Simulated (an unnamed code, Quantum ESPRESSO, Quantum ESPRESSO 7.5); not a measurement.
**Screening and band shifts of honeycomb GaAs, 1 layer**

Aim: how honeycomb GaAs, 1 layer screens a field along its normal, and what the field does to its bands.

Program: Quantum ESPRESSO 7.5. Level of theory: plane-wave DFT, LDA, GBRV ultrasoft pseudopotentials (geometry and cross-check by the unnamed code with PAW datasets; geometry under PBE). Results are calculated unless marked as measured.

### 1. The structure

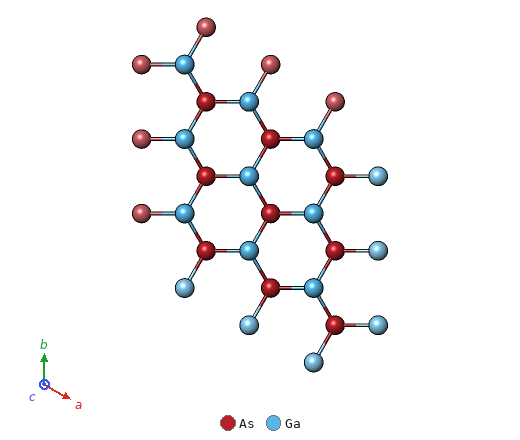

The cell as given, from above (arsenic red, gallium blue). 3×3×1 cells are drawn. Some periodic images of atoms are drawn too.

The cell holds 2 atoms: 1 As and 1 Ga. Its edges and angles: a = 4.050 Å, b = 4.050 Å, c = 17.580 Å, α = 90.0°, β = 90.0°, γ = 120.0°. It derives from GaAs. Vacuum lies along c.

This sheet is a model structure: its symmetry is held, and its stability is not tested here.

### 2. Geometry from the unnamed code

A relaxation in the unnamed code fixes the structure of this slab for the runs on it.

input.yaml reads:

```yaml
crystal:
  lattice:
    - [4.05, 0.0, 0.0]
    - [-2.025, 3.5074028853, 0.0]
    - [0.0, 0.0, 17.58]
  atoms:
    - { symbol: As, position: [0.6666666667, 0.3333333333, 0.4835039818] }
    - { symbol: Ga, position: [0.3333333333, 0.6666666667, 0.5164960182] }
kpoints:
  mp_grid: { grid: [12, 12, 1] }
hamiltonian:
  xc: pbe
scf:
  occupations: { method: fermi_dirac, width: 0.05 }
  convergence: { dr2_threshold: 1.0e-08 }
efield:
  axis: 3
  dipole_correction: true
  ramp_position: 0.97
  ramp_width: 0.04
relax:
  f_tol: 0.01
  cell: { fix: [c, alpha, beta] }
output:
  write_potential: true
  write_density: true
  volumetric_format: npy
```

Run with:

```console
$ dft run input.yaml --threads 4 --pin off --max-ram 8192MiB --backend cpu --events-out ev --progress --plain --runs-dir out
```

Numbers of over 12 decimals in the logs are rounded to 6 here.

Output:

```text
Warning: relax.cell: scf.convergence.dr2_threshold = 1e-8 eV is looser than the 2e-10 eV advised for a relaxation that steers and ends on the stress (1e-10 eV for each atom of the cell: 2). What an SCF threshold leaves in a stress goes as its square root, and in the free energy as the threshold itself, and one threshold admits the most on a small cell: [figures from the program's tests cut] Set scf.convergence.dr2_threshold to 2e-10 eV or tighter. The threshold is an SCF's pass mark: one that does not reach it within its budget of iterations ends unconverged, or closes short of it on a stop that the run arms, and scf.convergence.dr2_threshold's page says what that costs each kind of run
Engine: dft, aarch64-unknown-linux-gnu
Pseudopotentials: kind: paw
Pseudopotential: As, paw, valence charge 15, recommended cutoff 420 eV (normal), As.paw
Pseudopotential: Ga, paw, valence charge 13, recommended cutoff 420 eV (normal), Ga.paw
Functional definition: PBE
  parameter kappa = 0.804
  parameter beta = 0.066725
  exchange = pbe_x(kappa = kappa, mu = beta*pi^2/3)
  correlation = pbe_c(beta = beta)
Crystal: 2 atoms, lattice volume = 249.724 Å³
Basis set: ecut = 420 eV, 4907 PW (Γ), exchange–correlation on 60×60×240 points (8 copies of the dense FFT grid, shifted against one another)
Bands: 18, of which v1, the nominal top of the filled ones, is band 14 counted from 1 (13 counted from 0)
Symmetry: 6 space group operations
Space group: P3m1 (ITA 156), of the structure as read, at distance tolerance 6.3e-5 Å
k-points: 19 of 144 (time reversal used)
Non-local potential: As, projectors of the file, l = 0: 2, l = 1: 2, l = 2: 3, l = 3: 1
Non-local potential: Ga, projectors of the file, l = 0: 2, l = 1: 2, l = 2: 3, l = 3: 1
PAW form: soft (Blöchl's): semilocal exchange-correlation on the pseudo side does not see the compensation charge
PAW one-centre angular grid: As, 590 points (default); XC on 64 Gauss nodes
PAW one-centre angular grid: Ga, 590 points (default); XC on 64 Gauss nodes
Initial density: superposition of atomic densities (neutral atoms: chi_scale 0, normalization atom), corrected by the library's trained network
Initial wavefunctions: pseudopotential atomic-orbital guess
Functional: x = pbe(κ = 0.804, μ = 0.219515), c = pbe(β = 0.066725)
SCF iter   1: F=—  HF=-8639.051909 eV  |F-HF|=—  |Δ(HF+E_count)|=         —  Δρ=1.57e-3  dr2=8.45e-3  ethr=1.77e-3  p=0.039 e·Å  D=2.80e-2 V/Å  ΔV_dip=-0.49 eV  dr2_dipole=1.14e-4  V_vac-E_F(+/−)=4.25/4.74 eV  ⟨swp⟩=6.5  Hψ=1794  notcnv=0
efield: sawtooth ramp at fractional position 0.9700 (set: `efield.ramp_position`, or a place that a band, a saddle search or an elastic batch's reference lends), width 0.0400; the density the first Hamiltonian is built on has a dipole p = 0.039 e·Å; the dipole correction subtracts the counter field D = 2.80e-2 V/Å, which shifts the + side's vacuum level by -0.49 eV against the − side's; the planar-averaged density in the ramp window peaks in size at 3.8e-5 e/Å³
preconditioner: auto → Resta (q_TF=auto, 1.895 Å⁻¹)  ε∞=1.5  [insulator: Δε(μ)=1.070 eV  Ē_g=14.306 eV  σ=0.050 eV  W_gap=1.00  n_scr=28 (ndim 8)  ℏωp=10.0 eV  f_vac=0.743  D(μ)=0.00/eV (n_scr^D=0)  ε∞_Penn≈1.5  vacuum switching on, ρ_ref=1.5e-2 e/Å³]
SCF iter   2: F=—  HF=-8639.051621 eV  |F-HF|=—  |Δ(HF+E_count)|=   2.88e-4  Δρ=7.06e-4  dr2=1.55e-3  ethr=3.02e-5  p=0.049 e·Å  D=3.54e-2 V/Å  ΔV_dip=-0.62 eV  dr2_dipole=1.02e-4  V_vac-E_F(+/−)=4.25/4.87 eV  ⟨swp⟩=2.6  Hψ=666  notcnv=0
SCF iter   3: F=—  HF=-8639.052944 eV  |F-HF|=—  |Δ(HF+E_count)|=   1.32e-3  Δρ=3.46e-4  dr2=1.22e-3  ethr=5.54e-6  p=0.063 e·Å  D=4.54e-2 V/Å  ΔV_dip=-0.80 eV  dr2_dipole=1.72e-4  V_vac-E_F(+/−)=4.20/5.00 eV  ⟨swp⟩=2.9  Hψ=614  notcnv=0
SCF iter   4: F=—  HF=-8639.052696 eV  |F-HF|=—  |Δ(HF+E_count)|=   2.47e-4  Δρ=1.21e-4  dr2=3.47e-5  ethr=4.36e-6  p=0.059 e·Å  D=4.26e-2 V/Å  ΔV_dip=-0.75 eV  dr2_dipole=1.85e-6  V_vac-E_F(+/−)=4.24/4.99 eV  ⟨swp⟩=3.0  Hψ=568  notcnv=0
SCF iter   5: F=—  HF=-8639.052768 eV  |F-HF|=—  |Δ(HF+E_count)|=   7.16e-5  Δρ=5.50e-5  dr2=9.82e-6  ethr=1.24e-7  p=0.060 e·Å  D=4.34e-2 V/Å  ΔV_dip=-0.76 eV  dr2_dipole=1.02e-6  V_vac-E_F(+/−)=4.23/4.99 eV  ⟨swp⟩=2.2  Hψ=587  notcnv=0
SCF iter   6: F=—  HF=-8639.052777 eV  |F-HF|=—  |Δ(HF+E_count)|=   8.96e-6  Δρ=1.11e-5  dr2=4.09e-7  ethr=3.51e-8  p=0.060 e·Å  D=4.32e-2 V/Å  ΔV_dip=-0.76 eV  dr2_dipole=1.08e-9  V_vac-E_F(+/−)=4.23/4.99 eV  ⟨swp⟩=2.4  Hψ=608  notcnv=0
SCF iter   7: F=—  HF=-8639.052777 eV  |F-HF|=—  |Δ(HF+E_count)|=   4.95e-7  Δρ=3.69e-6  dr2=2.60e-8  ethr=1.46e-9  p=0.060 e·Å  D=4.32e-2 V/Å  ΔV_dip=-0.76 eV  dr2_dipole=5.49e-10  V_vac-E_F(+/−)=4.23/4.99 eV  ⟨swp⟩=2.0  Hψ=557  notcnv=0
SCF iter   8: F=-8639.052778 eV  HF=-8639.052778 eV  |F-HF|=2.47e-8  |Δ(HF+E_count)|=   2.51e-7  Δρ=8.11e-7  dr2=2.44e-9  ethr=3.57e-11  p=0.060 e·Å  D=4.32e-2 V/Å  ΔV_dip=-0.76 eV  dr2_dipole=3.44e-11  V_vac-E_F(+/−)=4.23/4.99 eV  ⟨swp⟩=8.5  Hψ=1997  notcnv=0
SCF 1 converged in 8 iterations: F = -8639.052778 eV  dr2 = 2.44e-9
  greatest PAW one-centre occupation: 0.999 electrons in one spin orbital (limit 2), on the As atom at site 0 (counted from 0), in its partial waves of l = 2
relax step   1: F+E_penalty+E_count = -8639.05277753 eV  Δ(F+E_penalty+E_count) = +0.000e0 eV  max|allowed force component| = 1.237e-2 eV/Å  Δτ_max = 0.0000 Å  P = -0.042 GPa  Ω = 249.724 Å³  fix = [c, alpha, beta]  reactions: c -0.005 GPa  (8 SCF iters, accepted)
Crystal: 2 atoms, lattice volume = 249.297 Å³
Initial density: handed on by an earlier stage of this run
Initial wavefunctions: those handed on with the density
iter 1 solved again at ethr=3.84e-8 eV; its pass at ethr=3.10e-3 eV (dr2=1.07e-5 eV) is discarded
SCF iter   1: F=—  HF=-8639.052904 eV  |F-HF|=—  |Δ(HF+E_count)|=         —  Δρ=4.66e-5  dr2=1.16e-5  ethr=3.84e-8  p=0.059 e·Å  D=4.32e-2 V/Å  ΔV_dip=-0.76 eV  dr2_dipole=2.25e-7  V_vac-E_F(+/−)=4.23/4.99 eV  ⟨swp⟩=2.4  Hψ=2050  notcnv=0
efield: sawtooth ramp at fractional position 0.9700 (set: `efield.ramp_position`, or a place that a band, a saddle search or an elastic batch's reference lends), width 0.0400; the density the first Hamiltonian is built on has a dipole p = 0.059 e·Å; the dipole correction subtracts the counter field D = 4.32e-2 V/Å, which shifts the + side's vacuum level by -0.76 eV against the − side's; the planar-averaged density in the ramp window peaks in size at 5.1e-6 e/Å³
preconditioner: auto → Resta (q_TF=auto, 1.895 Å⁻¹)  ε∞=1.5  [insulator: Δε(μ)=1.102 eV  Ē_g=14.387 eV  σ=0.050 eV  W_gap=1.00  n_scr=28 (ndim 8)  ℏωp=10.0 eV  f_vac=0.743  D(μ)=0.00/eV (n_scr^D=0)  ε∞_Penn≈1.5  vacuum switching on, ρ_ref=1.5e-2 e/Å³]
SCF iter   2: F=—  HF=-8639.052904 eV  |F-HF|=—  |Δ(HF+E_count)|=   9.98e-8  Δρ=2.03e-5  dr2=2.76e-6  ethr=3.84e-8  p=0.060 e·Å  D=4.34e-2 V/Å  ΔV_dip=-0.76 eV  dr2_dipole=3.66e-7  V_vac-E_F(+/−)=4.23/4.99 eV  ⟨swp⟩=2.2  Hψ=435  notcnv=0
SCF iter   3: F=—  HF=-8639.052910 eV  |F-HF|=—  |Δ(HF+E_count)|=   6.39e-6  Δρ=1.17e-5  dr2=1.13e-6  ethr=9.86e-9  p=0.059 e·Å  D=4.31e-2 V/Å  ΔV_dip=-0.76 eV  dr2_dipole=1.49e-7  V_vac-E_F(+/−)=4.23/4.99 eV  ⟨swp⟩=3.0  Hψ=622  notcnv=0
SCF iter   4: F=—  HF=-8639.052910 eV  |F-HF|=—  |Δ(HF+E_count)|=   2.11e-7  Δρ=3.50e-6  dr2=2.61e-8  ethr=4.03e-9  p=0.060 e·Å  D=4.32e-2 V/Å  ΔV_dip=-0.76 eV  dr2_dipole=4.80e-10  V_vac-E_F(+/−)=4.23/4.99 eV  ⟨swp⟩=2.0  Hψ=383  notcnv=0
SCF iter   5: F=-8639.052910 eV  HF=-8639.052910 eV  |F-HF|=2.29e-9  |Δ(HF+E_count)|=   1.45e-8  Δρ=1.20e-6  dr2=2.65e-9  ethr=3.57e-11  p=0.060 e·Å  D=4.32e-2 V/Å  ΔV_dip=-0.76 eV  dr2_dipole=4.80e-11  V_vac-E_F(+/−)=4.23/4.99 eV  ⟨swp⟩=8.0  Hψ=1949  notcnv=0
SCF 2 converged in 5 iterations: F = -8639.052910 eV  dr2 = 2.65e-9
relax step   2: F+E_penalty+E_count = -8639.05291012 eV  Δ(F+E_penalty+E_count) = -1.326e-4 eV  max|allowed force component| = 6.925e-3 eV/Å  Δτ_max = 0.0002 Å  P = -0.018 GPa  Ω = 249.297 Å³  energy of the carried Pulay correction = +1.580e-5 eV  fix = [c, alpha, beta]  reactions: c -0.003 GPa  (5 SCF iters, accepted)
Initial wavefunctions: pseudopotential atomic-orbital guess (no wavefunctions were taken with the density)
iter 1 solved again at ethr=2.45e-7 eV; its pass at ethr=3.10e-3 eV (dr2=6.86e-5 eV) is discarded
SCF iter   1: F=—  HF=-8639.052887 eV  |F-HF|=—  |Δ(HF+E_count)|=         —  Δρ=1.15e-6  dr2=2.81e-9  ethr=2.45e-7  p=0.060 e·Å  D=4.32e-2 V/Å  ΔV_dip=-0.76 eV  dr2_dipole=8.95e-11  V_vac-E_F(+/−)=4.23/4.99 eV  ⟨swp⟩=3.3  Hψ=2752  notcnv=0
efield: sawtooth ramp at fractional position 0.9700 (set: `efield.ramp_position`, or a place that a band, a saddle search or an elastic batch's reference lends), width 0.0400; the density the first Hamiltonian is built on has a dipole p = 0.060 e·Å; the dipole correction subtracts the counter field D = 4.32e-2 V/Å, which shifts the + side's vacuum level by -0.76 eV against the − side's; the planar-averaged density in the ramp window peaks in size at 5.1e-6 e/Å³
eigensolver tolerance schedule: the retry pair's looser diagonalisation over-reported the residual by 24406.09 of it (diagonalisation noise at an unbounded share of the residual, at the tolerance the schedule requests for it); recorded, not acted on — ethr = c·dr2/N_el stays at c = 1.0e-1
preconditioner: auto → Resta (q_TF=auto, 1.895 Å⁻¹)  ε∞=1.5  [insulator: Δε(μ)=1.102 eV  Ē_g=14.386 eV  σ=0.050 eV  W_gap=1.00  n_scr=28 (ndim 8)  ℏωp=10.0 eV  f_vac=0.743  D(μ)=0.00/eV (n_scr^D=0)  ε∞_Penn≈1.5  vacuum switching on, ρ_ref=1.5e-2 e/Å³]
SCF iter   2: F=—  HF=-8639.052896 eV  |F-HF|=—  |Δ(HF+E_count)|=   8.36e-6  Δρ=7.84e-7  dr2=1.25e-9  ethr=1.00e-11  p=0.060 e·Å  D=4.32e-2 V/Å  ΔV_dip=-0.76 eV  dr2_dipole=3.24e-11  V_vac-E_F(+/−)=4.23/4.99 eV  ⟨swp⟩=12.3  Hψ=2550  notcnv=0
SCF iter   3: F=-8639.052896 eV  HF=-8639.052896 eV  |F-HF|=2.71e-10  |Δ(HF+E_count)|=  9.26e-10  Δρ=3.37e-7  dr2=3.71e-10  ethr=4.45e-12  p=0.060 e·Å  D=4.32e-2 V/Å  ΔV_dip=-0.76 eV  dr2_dipole=3.08e-11  V_vac-E_F(+/−)=4.23/4.99 eV  ⟨swp⟩=5.0  Hψ=1799  notcnv=0
SCF 3 converged in 3 iterations: F = -8639.052896 eV  dr2 = 3.71e-10
relax step   3: F+E_penalty+E_count = -8639.05289563 eV  Δ(F+E_penalty+E_count) = +1.449e-5 eV  max|allowed force component| = 6.929e-3 eV/Å  Δτ_max = 0.0000 Å  P = -0.018 GPa  Ω = 249.297 Å³  fix = [c, alpha, beta]  reactions: c -0.003 GPa  stress off target by 2.52e-2 GPa on what of the cell is left free  SCF on the basis re-selected at this cell (its energy is not comparable with the rows above)  (3 SCF iters)
basis re-selected at this cell: Δ(F+E_penalty+E_count) = +1.449e-5 eV, ΔP = -0.000 GPa vs the last step (what re-selecting the basis moved, of the pressure what is left beyond the Pulay correction that the steps carried, after the strain that the cell walked since its last selection, with what the two solves' SCF thresholds leave and, on support functions, any second-order correction that the steps lacked; it is no m [...]
SCF converged after 3 iterations
Free energy (F): -8639.052896 eV
Harris-Foulkes:  -8639.052896 eV  (|F-HF|=2.71e-10)
Internal energy: -8639.052895 eV  (E = F + TS)
E sigma→0 (E₀):  -8639.052895 eV
Entropy (-TS):   -0.000000 eV (-0.000 meV/atom)
Fermi energy:    -2.287656 eV
Dipole field:    D = 0.043212 V/Å  (p = 0.059533 e·Å, saw-weighted, corrected)
Work function:   Φ+ = 4.2263 eV   Φ− = 4.9860 eV
Levels:          The Fermi level and band energies are counted from a zero that moves with the ramp; work functions are not
--- Per-component energies (eV) ---
  E_band       = -603.491339
  E_kinetic    = 216.766991
  E_local      = -15353.893492  (includes V_loc(G=0)·N_el)
  E_nonlocal   = -246.960525
  E_hartree    = 7546.501530
  E_xc         = -147.085354
  E_vxc        = -135.385391  (∫ρ·V_xc dr)
  E_paw        = -3822.628040  (= ΣΔE_a)
  E_vpaw       = -176.836600  (= ΣTr[D̂ρ^β])
  E_aug_tail   = -0.000122  (compensation charges beyond the density's cutoff)
  E_efield     = 0.001286  (sawtooth field / dipole correction)
  E_vefield    = -0.185084  (∫n·V_field dr)
  E_ewald      = 3168.244830
  E_smearing   = -0.000000  (= −TS)
  E_closure    = 0.000000  (closes the sum)
  Σ components = -8639.052896   (vs F -8639.052896, Δ=0.00e0)
--- Forces (eV/Å), atoms counted from 1 ---
  atom   1  As    -0.00000000    -0.00000000     0.00692868
  atom   2  Ga     0.00000000     0.00000000    -0.00692939
  max |Σ_I F_I| component: 7.15e-7 eV/Å
--- Stress (GPa, compression-positive) ---
       -0.025172       0.000000      -0.000000
        0.000000      -0.025172       0.000000
        0.000000       0.000000      -0.002597
  P = ⅓ Tr σ = -0.0176 GPa (-0.176 kbar)
--- Band table (eV; the first three rows and the last of 19) ---
  k-point 0: bands = [... 10 lower, -13.9552, -5.3402, -2.9981, -2.9981, -1.7642, 0.5414, 2.1444, 2.1444]
  k-point 1: bands = [... 10 lower, -13.8910, -5.3815, -3.7312, -3.1310, -1.0436, 0.6193, 2.0100, 2.2553]
  k-point 2: bands = [... 10 lower, -13.7028, -5.8077, -4.3516, -3.4490, -0.3793, 0.7414, 2.0827, 2.4976]
  k-point 18: bands = [... 10 lower, -12.2996, -8.7787, -5.9910, -2.8667, -1.0464, 2.5839, 3.5923, 4.2756]
--- Relaxed structure (2 steps of the walk, 2 accepted, 1 SCFs on fresh bases) ---
  F+E_penalty+E_count = -8639.05289563 eV   max|allowed force component| = 6.929e-3 eV/Å   (the final SCF, on the basis selected at the relaxed cell)
  cell:  # Å, volume = 249.2973 Å³
    - [4.046542, 0.0, 0]
    - [-2.023271, 3.504408, 0]
    - [0, 0, 17.58]
  atoms:
    - { symbol: As, position: [0.666667, 0.333333, 0.483513] }
    - { symbol: Ga, position: [0.333333, 0.666667, 0.516487] }
```

Run time: 5.2 s. Hardware: 4 threads of Arm Neoverse V2, shared host; peak memory 0.54 GiB; 19 s of CPU time.

Little changed from the start: no atom moved by 0.005 Å and no cell edge by 0.1 %.

Read from the output:

| Property | Result |
| --- | --- |
| free energy | -8639.0529 eV |
| Fermi energy | -2.288 eV |
| gap by band count | 1.102 eV |
| symmetry operations | 6 |
| dipole along the normal | 0.05953 e·Å |
| vacuum level at the upper face over a Fermi level inside the gap | 4.226 eV |
| vacuum level at the lower face over a Fermi level inside the gap | 4.986 eV |

(Continued in part 2 of 6.)

[Logs are printed without paths, hosts, clocks, repeated set-up lines and the standing remarks that a program may print on its own settings, such as how far it seeks lower states.]

[Hosts, paths, dates, database ids (printed as entryN), source tags and the programs' standing remarks are cut or masked in the printed files.]

[Maps of the electrostatic potential energy from the unnamed code leave out the sawtooth potential of an applied field or a dipole correction, so their vacuum need not be flat; planar profiles and work functions include it.]
